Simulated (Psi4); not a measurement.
**CH4AlO2 (SMILES C[O][Al][OH]), step by step**

Aim: a structure relaxation (U-wB97X-D/def2-SVP), then vibrational wavenumbers of CH4AlO2. 

The calculation is run with Psi4 1.11.

## (1) The system as given

The species is CH4AlO2 (8 atoms), meant as a doublet with charge 0. SMILES: `C[O][Al][OH]`. The coordinates come from a PBE0-D4/def2-TZVP relaxation. This is one conformer, not always the lowest. The run starts from this shape.

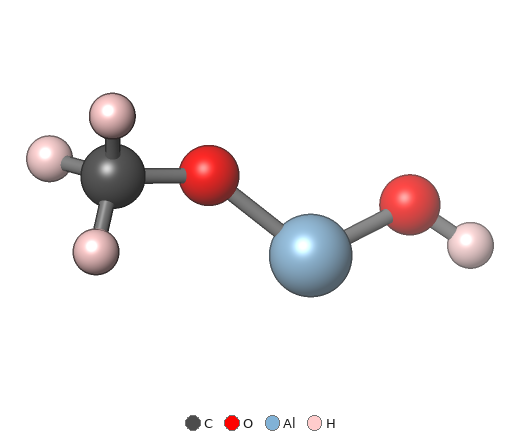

The structure, seen from a chosen angle (carbon dark grey, oxygen red, aluminium light blue, hydrogen pink).

## (2) A structure relaxation at U-wB97X-D/def2-SVP (density fitting) (run 1)

File ch4alo2.in:

```
memory 1600 MB

molecule molecule1 {
  0 2
  C      0.292700     1.365900    -0.669900
  O     -0.035800     0.282500     0.144300
  Al    -0.062600    -1.399600     0.093000
  O     -0.601900    -2.191900     1.497900
  H      0.661200     1.058300    -1.655900
  H     -0.585400     2.002400    -0.820800
  H      1.070000     1.971500    -0.192500
  H     -0.646300    -3.146000     1.548200
}

set basis def2-SVP
set reference uks
set geom_maxiter 60

e_tot, wfn = opt("wb97x-d", return_wfn=True)
```

On the command line:

```
psi4 ch4alo2.in ch4alo2.out -n 1
```

ch4alo2.out:

```text
Psi4 1.11 release

gradient() will perform analytic gradient computation.

   => Loading Basis Set <=

    Name: DEF2-SVP
    Role: ORBITAL
    Keyword: BASIS

   => WB97X-D: Empirical Dispersion <=

    Chai and Head-Gordon Dispersion Correction

        s6 =       1.000000

         ---------------------------------------------------------
                                   SCF
                              UKS Reference
                        1 Threads,   1525 MiB Core
         ---------------------------------------------------------

  ==> Geometry <==

    Molecular point group: c1
    Full point group: C1

    Geometry (in Angstrom), charge = 0, multiplicity = 2:

       Center              X                  Y                   Z               Mass
    ------------   -----------------  -----------------  -----------------  -----------------
         C            0.397672169416     2.032706836703    -0.931324834075    12.000000000000
         O            0.069172169416     0.949306836703    -0.117124834075    15.994914619570
         AL           0.042372169416    -0.732793163297    -0.168424834075    26.981538530000
[... 4 lines of this table left out ...]
         H           -0.541327830584    -2.479193163297     1.286775165925     1.007825032230

  Running in c1 symmetry.

  Rotational constants: A =      1.12929  B =      0.09534  C =      0.08939 [cm^-1]
  Rotational constants: A =  33855.18163  B =   2858.10850  C =   2679.77706 [MHz]
  Nuclear repulsion =  149.181418560019097

  Charge       = 0
  Multiplicity = 2
  Electrons    = 39
  Nalpha       = 20
  Nbeta        = 19

  ==> Algorithm <==

  SCF Algorithm Type is DF.
  DIIS enabled.
  MOM disabled.
  Fractional occupation disabled.
  Guess Type is SAD.
  Energy threshold   = 1.00e-08
  Density threshold  = 1.00e-08
  Integral threshold = 1.00e-12

  ==> Primary Basis <==

  Basis Set: DEF2-SVP
    Blend: DEF2-SVP
    Number of shells: 38
    Number of basis functions: 80
    Number of Cartesian functions: 84
    Spherical Harmonics?: true
    Max angular momentum: 2

  ==> DFT Potential <==

   => LibXC <=

    Version 7.1.2

   => Composite Functional: WB97X-D <=

    wB97X-D Hyb-GGA Exchange-Correlation Functional

    Deriv               =              1
    GGA                 =           TRUE
    Meta                =          FALSE

    Exchange Hybrid     =           TRUE
    MP2 Hybrid          =          FALSE

   => Exchange-Correlation Functionals <=

    1.0000   wB97X-D range-separated functional

   => Exact (HF) Exchange <=

    0.7780            HF,LR [omega = 0.2000]
    0.2220               HF

   => LibXC Density Thresholds  <==

    XC_HYB_GGA_XC_WB97X_D:  1.00E-14

   => Molecular Quadrature <=

    Radial Scheme          =       TREUTLER
    Pruning Scheme         =           NONE
    Nuclear Scheme         =       TREUTLER

    Blocking Scheme        =         OCTREE
    BS radius alpha        =              1
    Pruning alpha          =              1
    Radial Points          =             75
    Spherical Points       =            302
    Total Points           =         173933
    Total Blocks           =           1369
    Max Points             =            256
    Max Functions          =             78
    Weights Tolerance      =       1.00E-15

   => Loading Basis Set <=

    Name: (DEF2-SVP AUX)
    Role: JKFIT
    Keyword: DF_BASIS_SCF

  ==> Integral Setup <==

  DFHelper Memory: AOs need 0.060 GiB; user supplied 0.822 GiB.
  SCF_SUBTYPE=INCORE selected. In-core MEM_DF algorithm will be used.
  Using in-core AOs.

  ==> MemDFJK: Density-Fitted J/K Matrices <==

    J tasked:                   Yes
    K tasked:                   Yes
    wK tasked:                  Yes
    Omega:                2.000E-01
    Memory [MiB]:               842
    Algorithm:                 Core
    Schwarz Cutoff:           1E-12
    Mask sparsity (%):       6.0312
    Fitting Condition:        1E-10

   => Auxiliary Basis Set <=

  Basis Set: (DEF2-SVP AUX)
    Blend: DEF2-UNIVERSAL-JKFIT
    Number of shells: 137
    Number of basis functions: 429
    Number of Cartesian functions: 510
    Spherical Harmonics?: true
    Max angular momentum: 4

  Cached 100.0% of DFT collocation blocks in 0.295 [GiB].

  Minimum eigenvalue in the overlap matrix is 1.1496689029E-02.
  Reciprocal condition number of the overlap matrix is 2.2408147030E-03.
    Using symmetric orthogonalization.

  ==> Pre-Iterations <==

  SCF Guess: Superposition of Atomic Densities via on-the-fly atomic UHF (no occupation information).

   -------------------------
    Irrep   Nso     Nmo
   -------------------------
     A         80      80
   -------------------------
    Total      80      80
   -------------------------

  ==> Iterations <==

                           Total Energy        Delta E     RMS |[F,P]|

   @DF-UKS iter SAD:  -432.13284465834010   -4.32133e+02   0.00000e+00
[... 6 lines left out ...]
   @DF-UKS iter   7:  -433.14349937890495   -1.01197e-05   1.57843e-05 DIIS
[... 6 lines left out ...]
  Energy and wave function converged.
[... 61 lines left out ...]
  @DF-UKS Final Energy:  -433.14350163708156
[... 9 lines left out ...]
    Total Energy =                       -433.1435016370815561
[... 155 lines left out ...]
	   Step    Total Energy     Delta E     Max Force     RMS Force      Max Disp      RMS Disp   ~
[... 145 lines left out ...]
   @DF-UKS iter   3:  -433.14390219705939   -1.31299e-05   1.12726e-05 DIIS
[... 6 lines left out ...]
   @DF-UKS iter  10:  -433.14390273022906   -7.16227e-12   6.87925e-09 DIIS
[... 15 lines left out ...]
    Final Occupation by Irrep:
[... 15 lines left out ...]
    VV10 Nonlocal Energy =                  0.0000000000000000
[... 119 lines left out ...]
	Measures of convergence in internal coordinates in au.
[... 100 lines left out ...]
   @DF-UKS iter   2:  -433.14393991534445   -1.74892e-06   1.51190e-05 DIIS
[... 6 lines left out ...]
   @DF-UKS iter   9:  -433.14394055304678   -7.33280e-12   8.67947e-09 DIIS
[... 15 lines left out ...]
    Final Occupation by Irrep:
[... 15 lines left out ...]
    VV10 Nonlocal Energy =                  0.0000000000000000
[... 119 lines left out ...]
	Measures of convergence in internal coordinates in au.
[... 100 lines left out ...]
   @DF-UKS iter   2:  -433.14395957449346   -1.38867e-06   1.51489e-05 DIIS
[... 6 lines left out ...]
   @DF-UKS iter   9:  -433.14396021735161   -7.56017e-12   5.84169e-09 DIIS
[... 15 lines left out ...]
    Final Occupation by Irrep:
[... 15 lines left out ...]
    VV10 Nonlocal Energy =                  0.0000000000000000
[... 119 lines left out ...]
	Measures of convergence in internal coordinates in au.
[... 100 lines left out ...]
   @DF-UKS iter   2:  -433.14398094394767   -3.44706e-06   1.39239e-05 DIIS
[... 6 lines left out ...]
   @DF-UKS iter   9:  -433.14398162282191   -1.44382e-11   7.76069e-09 DIIS
[... 15 lines left out ...]
    Final Occupation by Irrep:
[... 15 lines left out ...]
    VV10 Nonlocal Energy =                  0.0000000000000000
[... 119 lines left out ...]
	Measures of convergence in internal coordinates in au.
[... 100 lines left out ...]
   @DF-UKS iter   2:  -433.14399227966845   -1.45664e-06   4.90287e-06 DIIS
[... 6 lines left out ...]
  Energy and wave function converged.
[... 21 lines left out ...]
  @DF-UKS Final Energy:  -433.14399242732435
[... 9 lines left out ...]
    Total Energy =                       -433.1439924273243491
[... 123 lines left out ...]
	   Step    Total Energy     Delta E     Max Force     RMS Force      Max Disp      RMS Disp
[... 96 lines left out ...]
   @DF-UKS iter   3:  -433.14399662538267   -3.22934e-08   2.63140e-06 DIIS
[... 14 lines left out ...]
   @Spin Contamination Metric:   1.877649666E-03
[... 16 lines left out ...]
    Nuclear Repulsion Energy =            148.3612040474566527
[... 29 lines left out ...]
 Dipole X            :         -0.5758350            0.7766220            0.2007870
[... 101 lines left out ...]
	  Convergence Criteria     1.00e-06 *    3.00e-04 *             o    1.20e-03 *             o
[... 95 lines left out ...]
   @DF-UKS iter   4:  -433.14399841465604   -3.93703e-09   2.11065e-07 DIIS
[... 14 lines left out ...]
   @S^2 Expected:                7.500000000E-01
[... 16 lines left out ...]
    One-Electron Energy =                -893.5037693628789839
[... 29 lines left out ...]
 Dipole Y            :         -5.4392077            5.0678475           -0.3713601
[... 170 lines left out ...]
    Weights Tolerance      =       1.00E-15
[... 26 lines left out ...]
   @DF-UKS iter   5:  -433.14400058665876   -1.02551e-09   1.33044e-07 DIIS
[... 14 lines left out ...]
   @S^2 Observed:                7.518796781E-01
[... 16 lines left out ...]
    Two-Electron Energy =                 342.2829083114150421
[... 29 lines left out ...]
 Dipole Z            :          1.1986222           -1.7723420           -0.5737198
[... 189 lines left out ...]
                           Total Energy        Delta E     RMS |[F,P]|
[... 7 lines left out ...]
   @DF-UKS iter   6:  -433.14400178716096   -7.07701e-11   3.11497e-08 DIIS
[... 14 lines left out ...]
   @S   Observed:                5.000000000E-01
[... 41 lines left out ...]
    Final Occupation by Irrep:
              A
    DOCC [    19 ]
    SOCC [     1 ]
    NA   [    20 ]
    NB   [    19 ]

  @DF-UKS Final Energy:  -433.14400178717523

   => Energetics <=

    Nuclear Repulsion Energy =            148.3448164667903484
    One-Electron Energy =                -893.4890745491907182
    Two-Electron Energy =                 342.2836035681864360
    DFT Exchange-Correlation Energy =     -30.2817023164645356
    Empirical Dispersion Energy =          -0.0016449564967429
    VV10 Nonlocal Energy =                  0.0000000000000000
    Total Energy =                       -433.1440017871752275

  UHF NO Occupations:
  HONO-2 :   18  A 1.9997954
  HONO-1 :   19  A 1.9994630
  HONO-0 :   20  A 1.0000000
  LUNO+0 :   21  A 0.0005370
  LUNO+1 :   22  A 0.0002046
  LUNO+2 :   23  A 0.0001661
  LUNO+3 :   24  A 0.0000093

Computation Completed

Properties will be evaluated at   0.000000,   0.000000,   0.000000 [a0]

Properties computed using the SCF density matrix

 Multipole Moments:

 ------------------------------------------------------------------------------------
     Multipole            Electronic (a.u.)      Nuclear  (a.u.)        Total (a.u.)
 ------------------------------------------------------------------------------------

 L = 1.  Multiply by 2.5417464519 to convert [e a0] to [Debye]
 Dipole X            :         -0.5766333            0.7770796            0.2004463
 Dipole Y            :         -5.4426854            5.0738161           -0.3688694
 Dipole Z            :          1.1979509           -1.7717943           -0.5738433
 Magnitude           :                                                    0.7110130

 ------------------------------------------------------------------------------------

	total time  =          4 seconds =       0.07 minutes

         ------------------------------------------------------------
                                   SCF GRAD
         ------------------------------------------------------------

  ==> Geometry <==

    Molecular point group: c1
    Full point group: C1

    Geometry (in Angstrom), charge = 0, multiplicity = 2:

       Center              X                  Y                   Z               Mass
    ------------   -----------------  -----------------  -----------------  -----------------
         C            0.393211048029     2.056024540021    -0.920956298389    12.000000000000
         O            0.081705060186     0.947815101748    -0.147048528879    15.994914619570
         AL           0.043299290793    -0.746685235323    -0.167659732840    26.981538530000
[... 4 lines of this table left out ...]
         H           -0.568860477937    -2.475834731325     1.352156952309     1.007825032230

  Nuclear repulsion =  148.344816466790348

   => Molecular Quadrature <=

    Radial Scheme          =       TREUTLER
    Pruning Scheme         =           NONE
    Nuclear Scheme         =       TREUTLER

    Blocking Scheme        =         OCTREE
    BS radius alpha        =              1
    Pruning alpha          =              1
    Radial Points          =             75
    Spherical Points       =            302
    Total Points           =         173964
    Total Blocks           =           1373
    Max Points             =            256
    Max Functions          =             79
    Weights Tolerance      =       1.00E-15

  -Total Gradient:
     Atom            X                  Y                   Z
    ------   -----------------  -----------------  -----------------
       1        0.000023131031    -0.000101675163    -0.000022179713
       2        0.000008741845    -0.000107121355    -0.000016240778
       3        0.000004969862    -0.000122807339    -0.000025922180
[... 4 lines of this table left out ...]
       8        0.000001492106    -0.000119815857    -0.000034163040

	total time  =          1 seconds =       0.02 minutes

    			-----------------------------------------

    			 OPTKING 3.0: for geometry optimizations

    			        with contributions from

    			-----------------------------------------

	                            ===> Fragment 1 <==

	 Z (Atomic Numbers)          Masses                          Geom
	       6.000000            12.000000          0.74306119  3.88532329 -1.74035518
	       8.000000            15.994915          0.15440019  1.79111096 -0.27788145
	      13.000000            26.981539          0.08182380 -1.41103060 -0.31683098
[... 4 lines of this table left out ...]
	       1.000000             1.007825         -1.07499051 -4.67864957  2.55520632

	 - Coordinate -           - BOHR/RAD -       - ANG/DEG -
	 R(1,2)           =         2.621274           1.387118
	 R(1,5)           =         2.089985           1.105972
	 R(1,6)           =         2.085615           1.103660
[... 17 lines of this table left out ...]
	 D(3,2,1,7)       =        -2.119377        -121.431338

	        --- Internal Coordinate Step in ANG or DEG, aJ/ANG or AJ/DEG ---
	-------------------------------------------------------------------------------
	           Coordinate      Previous         Force          Change          New
	           ----------      --------        ------          ------        ------
	               R(1,2)       1.38712       -0.00001       -0.00002       1.38710
	               R(1,5)       1.10597        0.00009        0.00002       1.10599
	               R(1,6)       1.10366        0.00009        0.00002       1.10368
[... 17 lines of this table left out ...]
	           D(3,2,1,7)    -121.43134       -0.00000       -0.00639    -121.43773
	-------------------------------------------------------------------------------

	                                 ==> Convergence Check <==

	Measures of convergence in internal coordinates in au.

	Criteria marked as inactive (o), active & met (*), and active & unmet ( ).

	----------------------------------------------------------------------------------------------
	   Step    Total Energy     Delta E     Max Force     RMS Force      Max Disp      RMS Disp
	----------------------------------------------------------------------------------------------
	  Convergence Criteria     1.00e-06 *    3.00e-04 *             o    1.20e-03 *             o
	----------------------------------------------------------------------------------------------
	    10    -433.14400179   -1.20e-06      1.59e-05 *    6.77e-06 o    3.66e-04 *    1.08e-04 o  ~
	----------------------------------------------------------------------------------------------

Next Geometry in Ang
	Fragment 1 (Ang)

	    C   0.3932138862   2.0560072660  -0.9209592886
	    O   0.0818789000   0.9476142516  -0.1472823468
	   Al   0.0433733666  -0.7468443184  -0.1676972105
[... 4 lines of this table left out ...]
	    H  -0.5689638212  -2.4757285998   1.3522152993

    Final optimized geometry and variables:
    Molecular point group: c1
    Full point group: C1

    Geometry (in Angstrom), charge = 0, multiplicity = 2:

    C            0.393211048029     2.056024540021    -0.920956298389
    O            0.081705060186     0.947815101748    -0.147048528879
    AL           0.043299290793    -0.746685235323    -0.167659732840
[... 4 lines of this table left out ...]
    H           -0.568860477937    -2.475834731325     1.352156952309

    Psi4 run time: 0:01:01.54

[set-up sections that repeat, and orbital energies of the middle runs, are left out above]
```

Standard output:

```text
Optimizer: Optimization complete!
```

Run time: 63 s. Hardware: 1 thread of Intel Xeon 6975P-C (Granite Rapids), shared host; peak memory 0.63 GiB.

The path in brief:

```tsv
step	energy from the first frame kept (eV)	largest force (eV/Å)
0	0.0000	0.5033
1	-0.0109	0.2052
2	-0.0119	0.0507
3	-0.0125	0.0426
4	-0.0131	0.0460
5	-0.0134	0.0256
6	-0.0135	0.0123
7	-0.0135	0.0113
8	-0.0136	0.0099
9	-0.0136	0.0075
```

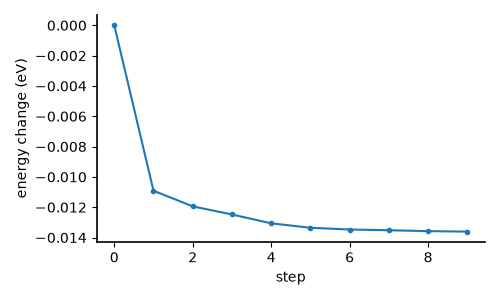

Energy along the run.

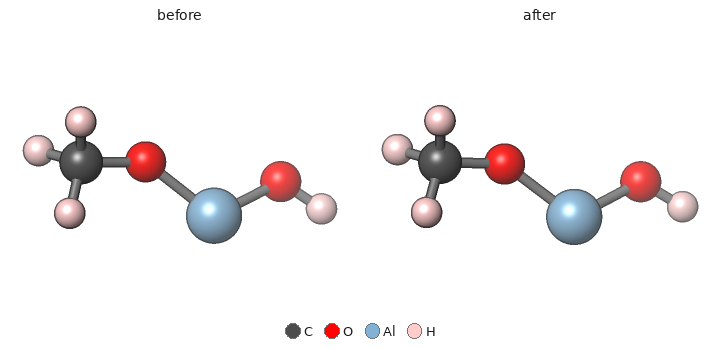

Before and after, at one scale.

After the run. Bond lengths: C1–O2 1.387 Å, O2–Al3 1.695 Å, Al3–O4 1.708 Å, C1–H5 1.106 Å, C1–H6 1.104 Å, C1–H7 1.104 Å, O4–H8 0.958 Å. Angles: C1–O2–Al3 142.8°, O2–Al3–O4 116.9°, O2–C1–H5 113.0°, O2–C1–H6 110.6°, O2–C1–H7 110.6°, Al3–O4–H8 124.2°, H5–C1–H6 107.5°, H5–C1–H7 107.5°, H6–C1–H7 107.5°.

## (3) The harmonic vibrations at U-wB97X-D/def2-SVP (density fitting) (run 2)

File job.in:

```
memory 1600 mb

molecule molecule1 {
  0 2
  C      0.54469277     2.62524155    -1.24633296
  O     -0.04396826     0.53102816     0.21613932
  Al    -0.11654508    -2.67111276     0.17719017
  O     -1.15232664    -4.14270296     2.85750212
  H      1.25455894     2.11988532    -3.14600282
  H     -1.13416071     3.83507634    -1.50621944
  H      2.01094828     3.78079584    -0.31657826
  H     -1.27335982    -5.93873269     3.04922806
  units au
}

set {
  basis                      def2-SVP
  reference                  uks
  t                          700.0
  rotational_symmetry_number 1
}

frequency('wb97x-d')
print_variables()
```

On the command line:

```
psi4 -i job.in -o job.out -n 1
```

job.out, shortened:

```text
[...]
  Running in c1 symmetry.
[...]
  Nuclear repulsion =  148.344820574648338
[...]
  Multiplicity = 2
[...]
  Nalpha       = 20
  Nbeta        = 19
[...]
    Number of basis functions: 80
[...]
   @DF-UKS iter   1:  -432.81208525344942   -6.99693e-01   1.10946e-02 ADIIS/DIIS
[...]
   @DF-UKS iter  13:  -433.14400083377228   -6.65068e-12   6.22824e-09 DIIS
[...]
   @S^2 Observed:                7.518798187E-01
[...]
  @DF-UKS Final Energy:  -433.14400083377228
   => Energetics <=
    Nuclear Repulsion Energy =            148.3454368050973358
    One-Electron Energy =                -893.4901091436488514
    Two-Electron Energy =                 342.2838985220096788
    DFT Exchange-Correlation Energy =     -30.2815818611940202
    Empirical Dispersion Energy =          -0.0016451560363499
    VV10 Nonlocal Energy =                  0.0000000000000000
    Total Energy =                       -433.1440008337722816
[...]
  -Total Gradient:
     Atom            X                  Y                   Z
    ------   -----------------  -----------------  -----------------
       1       -0.000301604698    -0.000351320586    -0.000420660904
       2        0.000073428501    -0.000031824054     0.000027491542
       3       -0.000004132196    -0.000172662794     0.000006143388
       4       -0.000008442770    -0.000331239542    -0.000003935388
       5       -0.000061211631    -0.000156567511    -0.000043070744
       6        0.000024738959    -0.000125691987    -0.000004020535
       7        0.000338525006     0.000093321661     0.000396095443
       8        0.000027762291     0.000120945117    -0.000099204981
[...]
  ==> Harmonic Vibrational Analysis <==
[...]
  Freq [cm^-1]                 89.9334i            125.5356            128.7627
[...]
  IR activ [km/mol]             8.7690              2.6261              2.5646
[...]
  Freq [cm^-1]                 239.9264            303.0954            542.6745
[...]
  IR activ [km/mol]            19.7345             90.0290             191.6065
[...]
  Freq [cm^-1]                 671.0718            874.7182           1196.1145
[...]
  IR activ [km/mol]            67.1770             59.6891              0.7980
[...]
  Freq [cm^-1]                1198.9570           1278.5687           1482.3882
[...]
  Freq [cm^-1]                1491.0079           1501.2271           2999.9800
[...]
  Freq [cm^-1]                3081.8422           3098.5685           4002.6113
[...]
```

On the terminal:

```text
Warning: thermodynamics relations excluded imaginary frequencies: ['89.9334i']
Warning: used thermodynamics relations inappropriate for low-frequency modes: ['125.5356' '128.7627' '239.9264' '303.0954' '542.6745']
```

Wall time 5.4 min (1 thread of Intel Xeon 6975P-C (Granite Rapids), shared host); peak memory 0.6 GiB.

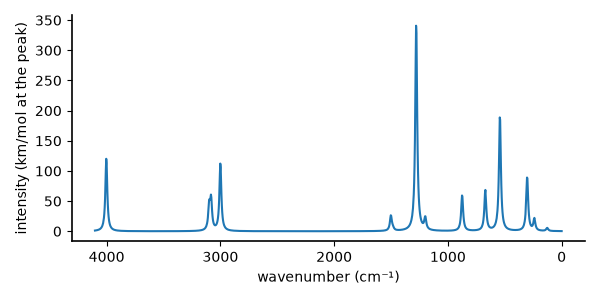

Harmonic infrared spectrum, unscaled, lines broadened by 10 cm⁻¹.

(Part 1 of 2 ends here.)
